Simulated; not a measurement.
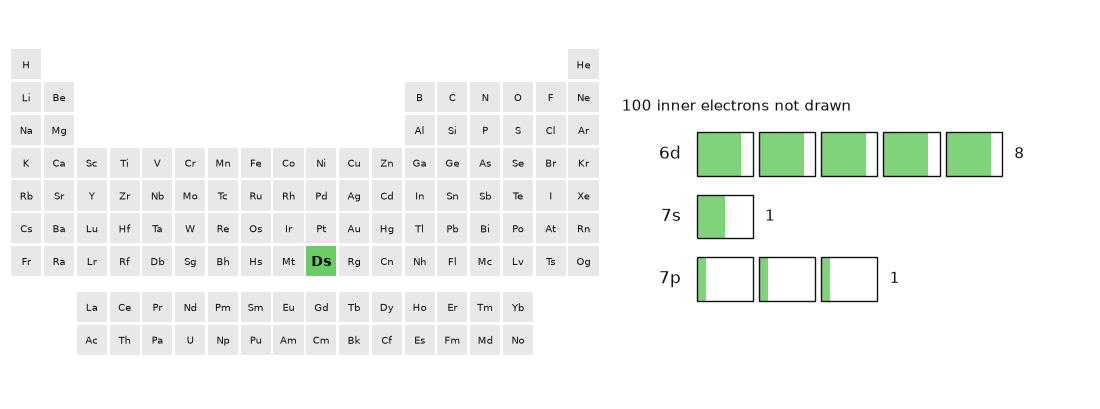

**Figure 1.** Left, the place of darmstadtium in the periodic table; right, the outer shells as the input fills them: a box for each of the 2l + 1 orbitals, shaded by the share of the shell that is filled, with the electron count at the right.

## Atomic calculation, with input and output: Ds

The neutral darmstadtium atom in the configuration [Rn] 5f14 6d8 7s1 7p1 (6d3/2: 4, 6d5/2: 4, 7p1/2: 1). Computed at this level: Dirac Kohn-Sham, PBEsol, spin-unpolarised, spherical densities, finite nucleus (the in-house radial solver).

Input:
```
Z 110
configuration [Rn] 5f14 6d8 7s1 7p1
relativity Dirac
functional pbe_sol,pbe_sol
spin unpolarised
j_filling energy
nucleus finite rms 6.0522 fm
c 137.035999084
```

Energies in input and log are in hartree, lengths in bohr (the nuclear radius in fm).

Hardware: 1 CPU thread, shared host.

Output:
```
1s1/2   1   2.0000       -6693.45348141
2s1/2   1   2.0000       -1347.62391765
2p1/2   1   2.0000       -1312.55074896
2p3/2   1   4.0000        -953.17192546
3s1/2   1   2.0000        -358.94696361
3p1/2   1   2.0000        -341.70778826
3p3/2   1   4.0000        -255.21183589
3d3/2   1   4.0000        -227.96518951
3d5/2   1   6.0000        -212.83281683
4s1/2   1   2.0000        -101.21394435
4p1/2   1   2.0000         -92.80380726
4p3/2   1   4.0000         -68.35188313
4d3/2   1   4.0000         -55.18503562
4d5/2   1   6.0000         -51.15673191
4f5/2   1   6.0000         -33.84983192
4f7/2   1   8.0000         -32.67402003
5s1/2   1   2.0000         -25.59836062
5p1/2   1   2.0000         -21.87668950
5p3/2   1   4.0000         -14.98017037
5d3/2   1   4.0000          -9.54249181
5d5/2   1   6.0000          -8.55585928
5f5/2   1   6.0000          -2.21726316
5f7/2   1   8.0000          -2.02023103
6s1/2   1   2.0000          -4.39494242
6p1/2   1   2.0000          -3.10013159
6p3/2   1   4.0000          -1.75175454
6d3/2   1   4.0000          -0.33944987
6d5/2   1   4.0000          -0.24573223
7s1/2   1   1.0000          -0.34333534
7p1/2   1   1.0000          -0.11786871
7p3/2   1   0.0000          -0.04072713
Etot -45051.64057716928
Ekin 63001.6096429357
Encl -123566.11800691058
Eh 16180.056145825325
Exc -667.1883590197272
err 6.760065869397515e-10
it 15
```

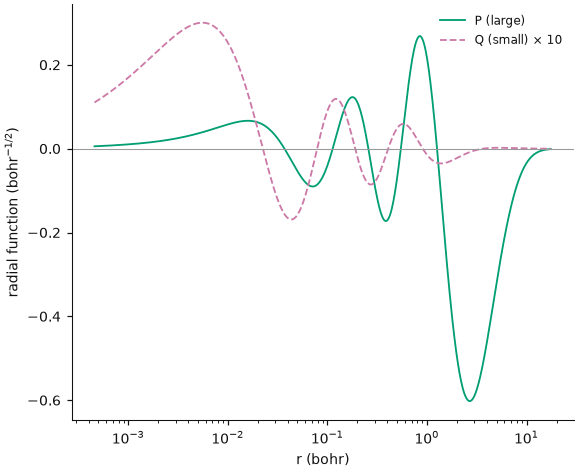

**Figure 2.** The large and small radial components of one occupied spinor. It is 7p1/2. The spinor has κ = 1: the large component has l = 1 and 5 radial nodes (r = 0.0371, 0.113, 0.258, 0.547 and 1.26 bohr), the small one has l = 0. The small component carries 0.0052 % of the norm; ⟨r⟩ = 3.41 bohr and the eigenvalue is −3.21 eV. The nodes of P give n − l − 1 and its extent picks the shell; Q has as many nodes as P for κ < 0 and one more for κ > 0.

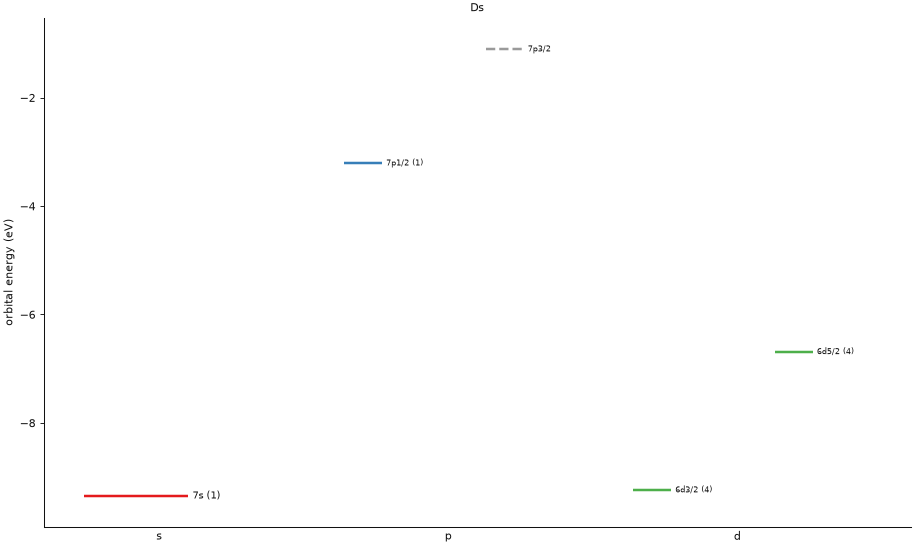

**Figure 3.** The outer levels are drawn by angular momentum (occupations in brackets, the lower j at the left of each column, empty levels dashed). The highest occupied level is 7p1/2 at −3.21 eV. From the top down the occupied levels run 7p1/2 (−3.21 eV), 6d5/2 (−6.69 eV), 6d3/2 (−9.24 eV), 7s (−9.34 eV). The lowest empty level drawn is 7p3/2 at −1.11 eV. Spin-orbit splittings: 7p 2.10 eV, 6d 2.55 eV.

Summary:

| quantity | value |
| --- | --- |
| outcome | converged |
| total energy | −45051.6406 hartree |
| kinetic energy | 63001.6096 hartree |
| electron–nucleus energy | −123566.1180 hartree |
| Hartree energy | 16180.0561 hartree |
| exchange–correlation energy | −667.188359 hartree |
| radius at density 0.001 e/bohr³ | 4.62 bohr |
| SCF iterations | 15 |

Time and hardware: the run behind this took 0.22 s of wall time on one thread (processor not recorded).
